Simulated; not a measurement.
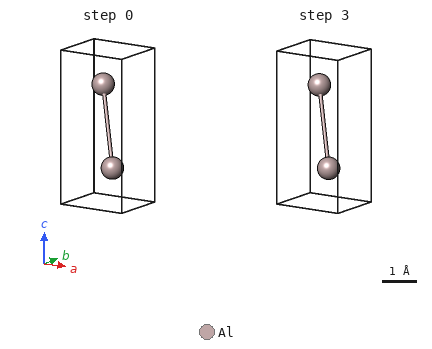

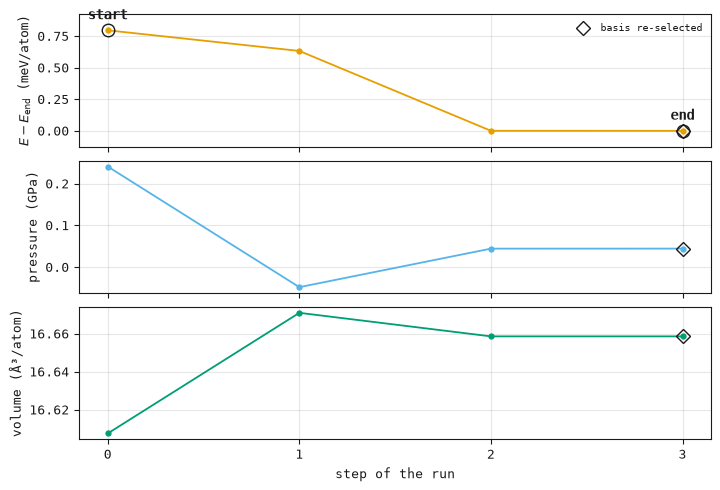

First and last geometry of a relaxation of a crystal of Al (built on the hcp type) (coarse preliminary run), with the history of the run. A ball-and-stick model of the cell of the calculation, seen slightly off an axis.

Level of theory: DFT PBE, scalar-relativistic, plane waves, PAW.

Input
```yaml
crystal:
  lattice:
    - [2.8635818422, 0.0, 0.0]
    - [-1.4317909211, 2.4799346212, 0.0]
    - [0.0, 0.0, 4.6771836756]
  atoms:
    - { symbol: Al, position: [0.3333333333, 0.6666666667, 0.75] }
    - { symbol: Al, position: [0.6666666667, 0.3333333333, 0.25] }
basis:
  ecutwfc: 600
  ecutrho_ratio: 5
kpoints:
  mp_grid: { grid: [8, 8, 4] }
hamiltonian:
  xc: pbe
scf:
  occupations: { method: gaussian, width: 0.05 }
output:
  forces: true
  stress: true
  eigenvalues: true
relax:
  f_tol: 0.03
  max_steps: 60
  cell: { stress_tol: 0.3 }
```

Did the run converge, and what did it change?

It converged. The energy falls by 0.8 meV per atom in 2 accepted moves (3 points after the start). All forces vanish by symmetry, so only the cell relaxes. Pressure: 0.24 GPa at the start and 0.04 GPa at the end. At 1 point the geometry stayed and the basis and grid were re-selected for the new cell (energy shift of less than 0.05 meV per atom at most each time). No atom moves by more than 0.005 Å relative to the cell. The volume changes by +0.3 %, with a = b 2.864 → 2.877 Å (+0.5 %), c 4.677 → 4.647 Å (−0.6 %). Some distances before and after: Al1–Al1 2.864 → 2.877 Å, Al1–Al2 2.864 → 2.856 Å. The space group stays P6_3/mmc (No. 194).

```tsv
step	E − E(0), meV/atom	pressure, GPa	volume, Å³/atom	note
0	0.00	0.24	16.607	
1	-0.16	-0.05	16.671	
2	-0.80	0.04	16.659	
3	-0.80	0.04	16.659	same geometry, new basis
```

Run time: the PBE cell relaxation behind this (2 atoms in its input) needed 1.5 s on 2 threads (processor not recorded). The program was a development build.
